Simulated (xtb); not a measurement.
# Geometry relaxation of CH4O3W (part 3 of 3)

The same run, continued: CH4O3W; GFN2-xTB (xtb 6.7.1 later snapshot). 

Geometry of the input (Å):
```
C  -0.8398  -0.7538  -0.5243
W  0.8837  0.1139  0.2292
O  1.4142  -0.9283  1.2382
O  1.9966  0.1878  -1.1418
O  0.2973  1.7441  0.8665
H  -0.7219  -1.8372  -0.9341
H  -1.6448  -1.0065  0.2399
H  -1.4750  -0.2331  -1.3144
H  0.1085  2.7023  1.2273
```

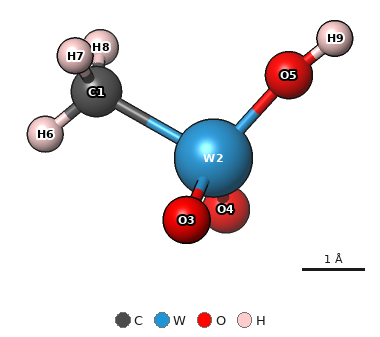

**Figure 1.** The geometry at step 5 of the log (ball-and-stick view, seen at a tilt; atoms are numbered from 1 in the order of the input).

## The program's output, continued
```
          ...................................................
          :                      SETUP                      :
          :.................................................:
          :  # basis functions                  30          :
          :  # atomic orbitals                  29          :
          :  # shells                           15          :
          :  # electrons                        32          :
          :  max. iterations                   250          :
          :  Hamiltonian                  GFN2-xTB          :
          :  restarted?                      false          :
          :  GBSA solvation                  false          :
          :  PC potential                    false          :
          :  electronic temp.          300.0000000     K    :
          :  accuracy                    1.0000000          :
          :  -> integral cutoff          0.2500000E+02      :
          :  -> integral neglect         0.1000000E-07      :
          :  -> SCF convergence          0.1000000E-05 Eh   :
          :  -> wf. convergence          0.1000000E-03 e    :
          :  Broyden damping             0.4000000          :
          :  net charge                          0          :
          :  unpaired electrons                  0          :
          ...................................................

 iter      E             dE          RMSdq      gap      omega  full diag
   1    -18.9747148 -0.189747E+02  0.224E-04    3.97       0.0  T
   2    -18.9747148  0.299580E-08  0.589E-04    3.97      56.6  T
   3    -18.9747148 -0.334463E-08  0.314E-04    3.97     106.1  T

   *** convergence criteria satisfied after 3 iterations ***

         #    Occupation            Energy/Eh            Energy/eV
      -------------------------------------------------------------
         1        2.0000           -0.7756157             -21.1056
       ...           ...                  ...                  ...
        10        2.0000           -0.4501491             -12.2492
        11        2.0000           -0.4396939             -11.9647
        12        2.0000           -0.4333608             -11.7923
        13        2.0000           -0.4196511             -11.4193
        14        2.0000           -0.4139092             -11.2630
        15        2.0000           -0.4064095             -11.0590
        16        2.0000           -0.3986810             -10.8487 (HOMO)
        17                         -0.2527328              -6.8772 (LUMO)
        18                         -0.2122371              -5.7753
        19                         -0.1869049              -5.0859
        20                         -0.1306178              -3.5543
        21                         -0.1199772              -3.2647
       ...                                ...                  ...
        29                          0.6448992              17.5486
      -------------------------------------------------------------
                  HL-Gap            0.1459482 Eh            3.9715 eV
             Fermi-level           -0.3257069 Eh           -8.8629 eV

 SCC (total)                   0 d,  0 h,  0 min,  0.003 sec
 SCC setup                      ...        0 min,  0.000 sec (  2.513%)
 Dispersion                     ...        0 min,  0.000 sec (  0.731%)
 classical contributions        ...        0 min,  0.000 sec (  0.260%)
 integral evaluation            ...        0 min,  0.001 sec ( 21.173%)
 iterations                     ...        0 min,  0.001 sec ( 32.300%)
 molecular gradient             ...        0 min,  0.001 sec ( 39.612%)
 printout                       ...        0 min,  0.000 sec (  2.927%)

         :::::::::::::::::::::::::::::::::::::::::::::::::::::
         ::                     SUMMARY                     ::
         :::::::::::::::::::::::::::::::::::::::::::::::::::::
         :: total energy             -18.861321223238 Eh    ::
         :: gradient norm              0.000049832810 Eh/a0 ::
         :: HOMO-LUMO gap              3.971451998545 eV    ::
         ::.................................................::
         :: SCC energy               -18.974708554863 Eh    ::
         :: -> isotropic ES            0.005685204370 Eh    ::
         :: -> anisotropic ES          0.006715700431 Eh    ::
         :: -> anisotropic XC          0.001477238585 Eh    ::
         :: -> dispersion             -0.005153550040 Eh    ::
         :: repulsion energy           0.113387331625 Eh    ::
         :: add. restraining           0.000000000000 Eh    ::
         :: total charge               0.000000000000 e     ::
         :::::::::::::::::::::::::::::::::::::::::::::::::::::

           -------------------------------------------------
          |                Property Printout                |
           -------------------------------------------------

    * Orbital Energies and Occupations

         #    Occupation            Energy/Eh            Energy/eV
      -------------------------------------------------------------
         1        2.0000           -0.7756157             -21.1056
       ...           ...                  ...                  ...
         4        2.0000           -0.6454553             -17.5637
         5        2.0000           -0.5970019             -16.2452
         6        2.0000           -0.5140096             -13.9869
         7        2.0000           -0.5136778             -13.9779
         8        2.0000           -0.4938242             -13.4376
         9        2.0000           -0.4910692             -13.3627
        10        2.0000           -0.4501491             -12.2492
        11        2.0000           -0.4396939             -11.9647
        12        2.0000           -0.4333608             -11.7923
        13        2.0000           -0.4196511             -11.4193
        14        2.0000           -0.4139092             -11.2630
        15        2.0000           -0.4064095             -11.0590
        16        2.0000           -0.3986810             -10.8487 (HOMO)
        17                         -0.2527328              -6.8772 (LUMO)
        18                         -0.2122371              -5.7753
        19                         -0.1869049              -5.0859
        20                         -0.1306178              -3.5543
        21                         -0.1199772              -3.2647
        22                         -0.0140703              -0.3829
        23                          0.0855432               2.3277
        24                          0.1644226               4.4742
        25                          0.1681574               4.5758
        26                          0.2365634               6.4372
        27                          0.4161584              11.3242
       ...                                ...                  ...
        29                          0.6448992              17.5486
      -------------------------------------------------------------
                  HL-Gap            0.1459482 Eh            3.9715 eV
             Fermi-level           -0.3257069 Eh           -8.8629 eV

     #   Z          covCN         q      C6AA      α(0)
     1   6          3.683    -0.245    25.671     7.255
     2  74          3.403     1.118   385.949    43.329
     3   8          0.830    -0.523    24.309     6.610
     4   8          0.830    -0.523    24.312     6.610
     5   8          1.632    -0.463    22.122     6.349
     6   1          0.923     0.111     1.685     2.030
     7   1          0.923     0.094     1.842     2.122
     8   1          0.923     0.094     1.845     2.124
     9   1          0.805     0.336     0.621     1.238

 Mol. C6AA /au·bohr⁶  :       1885.518413
 Mol. C8AA /au·bohr⁸  :     125493.784697
 Mol. α(0) /au        :         77.666912

Wiberg/Mayer (AO) data.
largest (>0.10) Wiberg bond orders for each atom

 ---------------------------------------------------------------------------
     #   Z sym  total        # sym  WBO       # sym  WBO       # sym  WBO
 ---------------------------------------------------------------------------
     1   6      3.906 --     2      1.035     7      0.904     8      0.904
                             6      0.895
     2  74      6.736 --     3      2.092     4      2.092     5      1.247
                             1      1.035
     3   8      2.350 --     2      2.092     4      0.111
     4   8      2.350 --     2      2.092     3      0.111
     5   8      2.273 --     2      1.247     9      0.831
     6   1      0.988 --     1      0.895
     7   1      0.991 --     1      0.904
     8   1      0.991 --     1      0.904
     9   1      0.887 --     5      0.831
 ---------------------------------------------------------------------------

Topologies differ in total number of bonds
Writing topology from bond orders to xtbtopo.mol

molecular dipole:
                 x           y           z       tot (Debye)
 q only:       -1.798       0.985       0.149
   full:       -1.988       1.806       0.492       6.940
molecular quadrupole (traceless):
                xx          xy          yy          xz          yz          zz
 q only:       -5.260       3.776       8.010       1.982       7.194      -2.750
  q+dip:       -6.693       5.647       9.583       2.758       8.621      -2.890
   full:       -6.867       5.549       9.846       2.711       8.799      -2.979

           -------------------------------------------------
          |                Geometry Summary                 |
           -------------------------------------------------

      molecular mass/u    :      247.8824912
   center of mass at/Å    :        0.8503840       0.1481626       0.1983722
  moments of inertia/u·Å² :        0.1436630E+03   0.1568869E+03   0.1697272E+03
rotational constants/cm⁻¹ :        0.1173415E+00   0.1074508E+00   0.9932190E-01

 * 7 selected distances

     #   Z          #   Z                                           value/Å
     2  74          3   8                                         1.6888156
     2  74          4   8                                         1.6888450
     2  74          5   8                                         1.8456403 (max)
     1   6          6   1                                         1.1049583
     1   6          7   1                                         1.1037935
     1   6          8   1                                         1.1038748
     5   8          9   1                                         0.9677407 (min)

 * 3 distinct bonds (by element types)

   Z      Z             #   av. dist./Å        max./Å        min./Å
   1 H    6 C           3     1.1042089     1.1049583     1.1037935
   1 H    8 O           1     0.9677407     0.9677407     0.9677407
   8 O   74 W           3     1.7411003     1.8456403     1.6888156

optimized geometry written to: xtbopt.tmol

           -------------------------------------------------
          | TOTAL ENERGY              -18.861321223238 Eh   |
          | GRADIENT NORM               0.000049832810 Eh/α |
          | HOMO-LUMO GAP               3.971451998545 eV   |
           -------------------------------------------------

------------------------------------------------------------------------
------------------------------------------------------------------------
 total:
 *  cpu-time:     0 d,  0 h,  0 min,  0.067 sec
 * ratio c/w:     1.000 speedup
 SCF:
 *  cpu-time:     0 d,  0 h,  0 min,  0.007 sec
 * ratio c/w:     1.000 speedup
 ANC optimizer:
 *  cpu-time:     0 d,  0 h,  0 min,  0.052 sec
 * ratio c/w:     1.000 speedup
```

## Standard error
```
normal termination of xtb
```

## Trajectory as extended XYZ (Å, eV, eV/Å), 11 frames, from step=0 to step=10
```
9
Properties=species:S:1:pos:R:3 step=0 energy=-512.20906
C    -0.8398   -0.7538   -0.5243
W     0.8837    0.1139    0.2292
O     1.4142   -0.9283    1.2382
O     1.9966    0.1878   -1.1418
O     0.2973    1.7441    0.8665
H    -0.7219   -1.8372   -0.9341
H    -1.6448   -1.0065    0.2399
H    -1.4750   -0.2331   -1.3144
H     0.1085    2.7023    1.2273
9
Properties=species:S:1:pos:R:3 step=1 energy=-513.12951
C    -0.8904   -0.7959   -0.5337
W     0.9120    0.1574    0.2153
O     1.4278   -0.9733    1.2948
O     1.9658    0.2061   -1.1460
O     0.3019    1.7726    0.8572
H    -0.7080   -1.8272   -0.9659
H    -1.6509   -0.9883    0.2692
H    -1.4551   -0.2406   -1.3269
H     0.1158    2.6784    1.2227
9
Properties=species:S:1:pos:R:3 step=2 energy=-513.23177
C    -0.8974   -0.8088   -0.5452
W     0.9182    0.1666    0.2186
O     1.4270   -0.9866    1.3235
O     1.9177    0.2206   -1.1458
O     0.3098    1.7786    0.8702
H    -0.7101   -1.8112   -0.9719
H    -1.6325   -0.9844    0.2637
H    -1.4425   -0.2521   -1.3288
H     0.1286    2.6665    1.2025
9
Properties=species:S:1:pos:R:3 step=3 energy=-513.24022
C    -0.9056   -0.8167   -0.5430
W     0.9151    0.1629    0.2179
O     1.4323   -0.9779    1.3448
O     1.8927    0.2175   -1.1568
O     0.3118    1.7836    0.8557
H    -0.6962   -1.8095   -0.9788
H    -1.6415   -0.9862    0.2619
H    -1.4273   -0.2462   -1.3323
H     0.1374    2.6617    1.2173
9
Properties=species:S:1:pos:R:3 step=4 energy=-513.24202
C    -0.9058   -0.8196   -0.5420
W     0.9151    0.1627    0.2205
O     1.4391   -0.9690    1.3594
O     1.8741    0.2112   -1.1694
O     0.3144    1.7861    0.8570
H    -0.6938   -1.8101   -0.9806
H    -1.6509   -0.9936    0.2508
H    -1.4161   -0.2430   -1.3333
H     0.1426    2.6646    1.2244
9
Properties=species:S:1:pos:R:3 step=5 energy=-513.24247
C    -0.9077   -0.8212   -0.5395
W     0.9139    0.1619    0.2182
O     1.4427   -0.9631    1.3630
O     1.8721    0.2125   -1.1716
O     0.3163    1.7854    0.8594
H    -0.6930   -1.8108   -0.9810
H    -1.6608   -0.9990    0.2462
H    -1.4115   -0.2421   -1.3332
H     0.1467    2.6656    1.2250
9
Properties=species:S:1:pos:R:3 step=6 energy=-513.24262
C    -0.9077   -0.8224   -0.5415
W     0.9117    0.1622    0.2180
O     1.4466   -0.9551    1.3667
O     1.8691    0.2109   -1.1726
O     0.3176    1.7865    0.8614
H    -0.6940   -1.8133   -0.9817
H    -1.6652   -1.0017    0.2421
H    -1.4116   -0.2443   -1.3352
H     0.1523    2.6665    1.2294
9
Properties=species:S:1:pos:R:3 step=7 energy=-513.24267
C    -0.9084   -0.8228   -0.5414
W     0.9113    0.1633    0.2169
O     1.4454   -0.9529    1.3661
O     1.8709    0.2106   -1.1719
O     0.3173    1.7879    0.8594
H    -0.6945   -1.8136   -0.9814
H    -1.6652   -1.0022    0.2422
H    -1.4126   -0.2467   -1.3365
H     0.1546    2.6657    1.2333
9
Properties=species:S:1:pos:R:3 step=8 energy=-513.24269
C    -0.9088   -0.8237   -0.5422
W     0.9104    0.1641    0.2163
O     1.4440   -0.9516    1.3663
O     1.8707    0.2105   -1.1722
O     0.3172    1.7888    0.8596
H    -0.6933   -1.8147   -0.9809
H    -1.6649   -1.0022    0.2418
H    -1.4136   -0.2479   -1.3374
H     0.1571    2.6659    1.2354
9
Properties=species:S:1:pos:R:3 step=9 energy=-513.24270
C    -0.9090   -0.8238   -0.5424
W     0.9101    0.1643    0.2159
O     1.4434   -0.9507    1.3668
O     1.8703    0.2106   -1.1727
O     0.3172    1.7892    0.8598
H    -0.6927   -1.8148   -0.9805
H    -1.6652   -1.0025    0.2414
H    -1.4140   -0.2494   -1.3384
H     0.1588    2.6663    1.2369
9
Properties=species:S:1:pos:R:3 step=10 energy=-513.24270
C    -0.9090   -0.8238   -0.5426
W     0.9099    0.1645    0.2158
O     1.4428   -0.9509    1.3664
O     1.8704    0.2113   -1.1725
O     0.3172    1.7892    0.8603
H    -0.6926   -1.8151   -0.9801
H    -1.6653   -1.0025    0.2413
H    -1.4142   -0.2500   -1.3388
H     0.1596    2.6666    1.2368
```

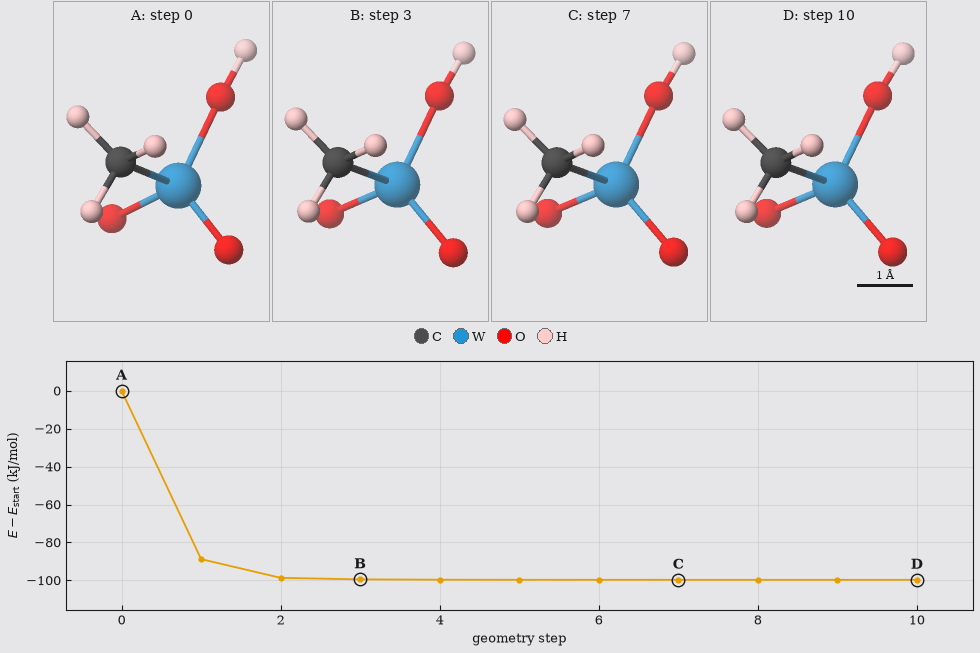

**Figure 2.** Frames of the relaxation (ball-and-stick view, seen at a tilt) above the curves, on which the letters mark them (steps are counted from 0).

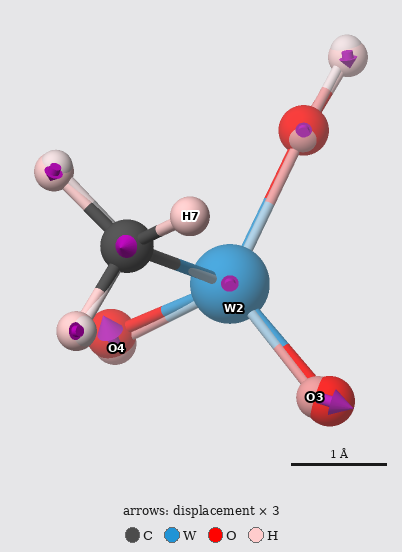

**Figure 3.** Start (faint) and end (solid) with the displacements as pink arrows, magnified 3 times (ball-and-stick view, seen at a tilt). The two geometries are laid on each other by the best rigid fit. The largest moves after the best rigid fit, 0.13 Å, are those of O3 and O4. By element the largest moves are O 0.13 Å, C 0.10 Å, H 0.07 Å, W 0.06 Å. Among the contacts that change: W2–O3 1.545 → 1.689 Å, C1–W2 2.071 → 2.205 Å, W2–O4 1.767 → 1.689 Å, O5–H9 1.041 → 0.968 Å. Among the angles that change: H6–C1–H7 95.8° → 105.7°, W2–C1–H8 121.6° → 113.1°, H7–C1–H8 99.9° → 106.4°. The energy falls by 99.7 kJ/mol in 10 geometry steps. (Atoms are counted from 1 in the order of the input.)

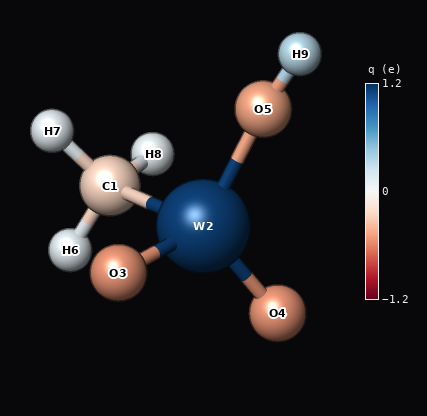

**Figure 4.** Mulliken charges, as the colour of each atom (ball-and-stick view, seen at a tilt; atoms are numbered from 1 in the order of the input). By element: C −0.24, W +1.12, O −0.52 to −0.46 and H +0.09 to +0.34 e.

## Results in brief

- outcome: converged
- electrons treated: 32
- total energy: −18.861321 hartree
- dispersion energy: −0.005154 hartree
- basis functions: 30
- HOMO: −10.85 eV
- LUMO: −6.88 eV
- dipole moment: 6.94 D
- hardware: 1 thread of Arm Neoverse V1, 24 GiB of memory available, shared host
- peak memory: 0.072 GiB

## Remarks

Settings noted for this run: method = gfn2-xtb; task = optimise; opt_level = vtight; x = {}; partner = base.
